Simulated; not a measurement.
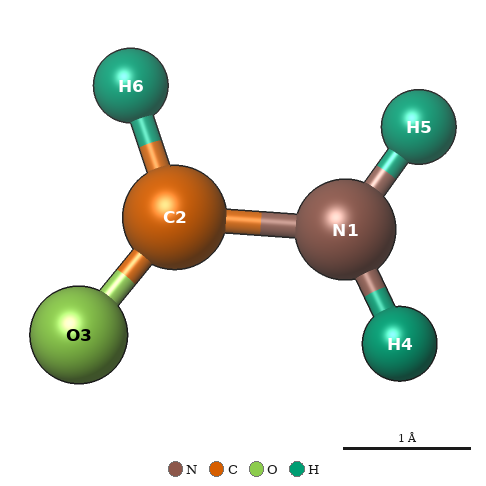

Orthographic view. Atoms fade into the background with distance from the viewer. The geometry was computed by an optimisation with PBE0-D4/def2-TZVP. No frequency run is at hand to confirm it as a minimum.

Write a Z-matrix (Å, degrees) in the order of the atom numbers, with these reference atoms: 2 to 1; 3 to 2, 1; 4 to 1, 2, 3; 5 to 1, 4, 2; 6 to 2, 3, 1.

```
N  
C    1   1.351
O    2   1.206   1   125.0
H    1   1.006   2   119.3   3     0.0
H    1   1.003   4   119.4   2   180.0
H    2   1.107   3   122.7   1   180.0
```

The PBE0-D4/def2-TZVP relaxation behind this (6 atoms in its input) took 3 s (wall time) on 4 threads of Intel Xeon 6975P-C. The host was shared, and the program was a development build.
